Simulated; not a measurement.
## Single-point calculation of C$_{2}$H$_{6}$AlCl (charge −1)

- system: C$_{2}$H$_{6}$AlCl, charge −1, multiplicity 2
- method: MP2/def2-SVP, UHF

The geometry was optimised with B3LYP/def2-SVP.

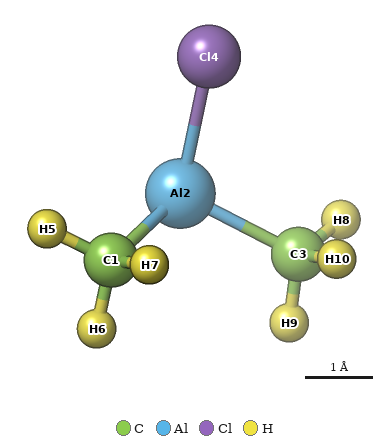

*The structure as given in the input (ball-and-stick view, seen at a tilt; atoms are numbered from 1 in the order of the input). Sticks mark near contacts.*

Input file:
```yaml
crystal:
  periodic: [false, false, false]
  atoms:
    - {symbol: C, position_ang: [-0.482234, 1.285313, -0.966423]}
    - {symbol: Al, position_ang: [-0.877990, -0.451490, 0.002364]}
    - {symbol: C, position_ang: [0.625205, -0.856705, 1.301496]}
    - {symbol: Cl, position_ang: [-0.895987, -2.102457, -1.548206]}
    - {symbol: H, position_ang: [-1.243867, 1.544416, -1.725054]}
    - {symbol: H, position_ang: [-0.427387, 2.135925, -0.258851]}
    - {symbol: H, position_ang: [0.494270, 1.236058, -1.491156]}
    - {symbol: H, position_ang: [0.494358, -1.817005, 1.833915]}
    - {symbol: H, position_ang: [0.711310, -0.067260, 2.073918]}
    - {symbol: H, position_ang: [1.602422, -0.906795, 0.778098]}
basis:
  gaussian:
    orbitals: def2-SVP
magnetization:
  spin_polarized: true
  initial_magnetization: 1
correlation:
  method: mp2
  frozen_orbitals: {Al: 5, C: 1, Cl: 5, H: 0}
total_charge: -1
```

Machine: 1 thread of Arm Neoverse V2, 24 GiB of memory available, shared host.

Command:
```bash
dft run molecule.yaml --threads 1 --pin off --max-ram 3480MiB --events-out events.jsonl --progress --plain --runs-dir runs
```

The program's output:
```
Functional definition: HF
  name "HF"
  exchange = exact_x
  correlation = 0
924 factors; integrals over basis functions are off by at most 9.5e-4 eV
mean field evaluation 1: about -21234.9326 eV, gradient 1.6e1 eV
mean field evaluation 2: about -21234.9369 eV, gradient 1.6e1 eV
mean field evaluation 4: about -21237.0456 eV, gradient 2.1e0 eV
mean field evaluation 8: about -21237.1069 eV, gradient 1.7e-3 eV
mean field -21237.10693654 eV, -780.4492848896 hartree, gradient 3.0e-6 eV, S^2 0.751399; 0 other end points of the search recorded, 0 dependent functions left out
12 core orbitals not correlated: weight in the atoms' cores, before any rotation towards them, 1.000 or more for the frozen orbitals, at most 0.000 for the correlated occupied ones
reference -21237.10693654 eV, -780.4492848896 hartree; 13, 12 occupied and 69, 70 virtual orbitals, 924 factors
second order -13.27753409 eV of doubles, -0.00000000 eV of singles
Total energy: -21250.38447063 eV, -780.9372252676 hartree
```

Summary:

```tsv
quantity	value
outcome	converged
total energy	−780.937225 hartree
SCF energy	−780.449285 hartree
MP2 energy	−780.937225 hartree
correlation energy	−0.487940 hartree
basis functions	94
⟨S²⟩	0.751
SCF solution under orbital rotations	stable
wall time	1.6 s
peak memory	0.19 GiB
```
